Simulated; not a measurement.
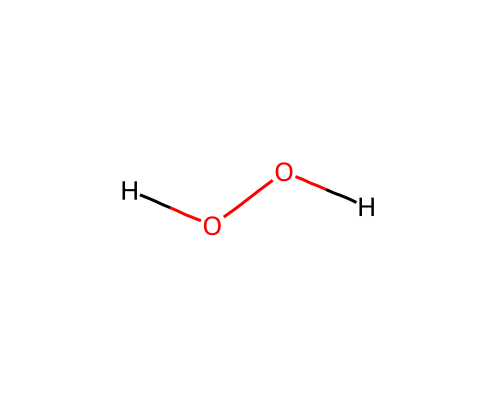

The drawing above gives the connectivity. The geometry was computed by an optimisation with PBE0-D4/def2-TZVP. No frequency run is at hand to confirm it as a minimum.

Describe the 3D structure.

The molecule is H2O2. As SMILES it reads `OO`. The point group is C2. Coordination: 2 O bent.

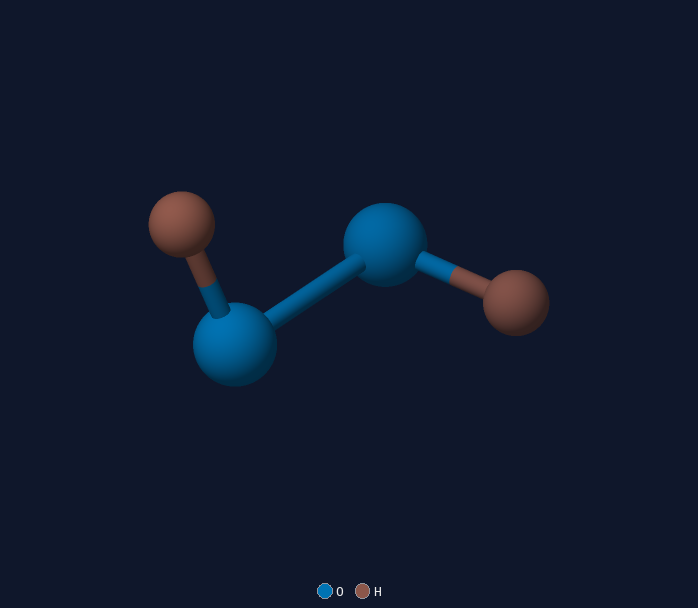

Time and hardware: the PBE0-D4/def2-TZVP relaxation behind this (4 atoms in its input) took 7.5 s on 2 threads of Arm Neoverse V1. The host was shared, and the program was a development build.
